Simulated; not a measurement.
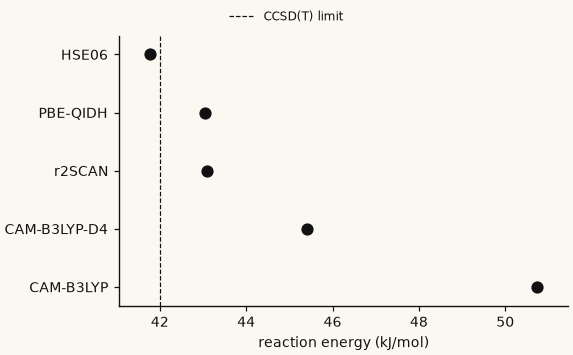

Electronic reaction energy of GaSiH₃OF₂ ([F][Ga]([F])[O][SiH3]) + Si₂NH₆Cl (N[SiH2][SiH2]Cl) → Si₃NH₈Cl ([SiH3]N[SiH2][SiH2]Cl) + GaHOF₂ ([OH][Ga]([F])[F]) (SMILES in brackets) at several levels (functionals in def2-TZVPP unless a basis is named), isolated molecules at PBE0-D4 triple-zeta geometries, minima by their frequencies, no zero-point or thermal terms. The line is frozen-core CCSD(T) at the basis limit (MP2 extrapolated from triple and quadruple zeta, plus CCSD(T) less MP2 in a smaller set). PBE-QIDH holds a correlation term that converges slowly with the basis, so part of the distance to the limit is basis error. No dispersion term is added to HSE06, PBE-QIDH, r2SCAN and CAM-B3LYP.

> What range do the values span, the line included?

From 41.8 kJ/mol (HSE06) to 50.7 kJ/mol (CAM-B3LYP).

> Give the values.

```csv
level,kJ/mol,less CCSD(T) limit
HSE06,41.8,−0.2
PBE-QIDH,43.0,1.0
r2SCAN,43.1,1.1
CAM-B3LYP-D4,45.4,3.4
CAM-B3LYP,50.7,8.7
CCSD(T) limit,42.0,0.0
```

Caveats: no scalar relativity up to krypton; outer-core shells are correlated without core-valence functions, which makes the correlated values less sure; one conformer of each flexible molecule.
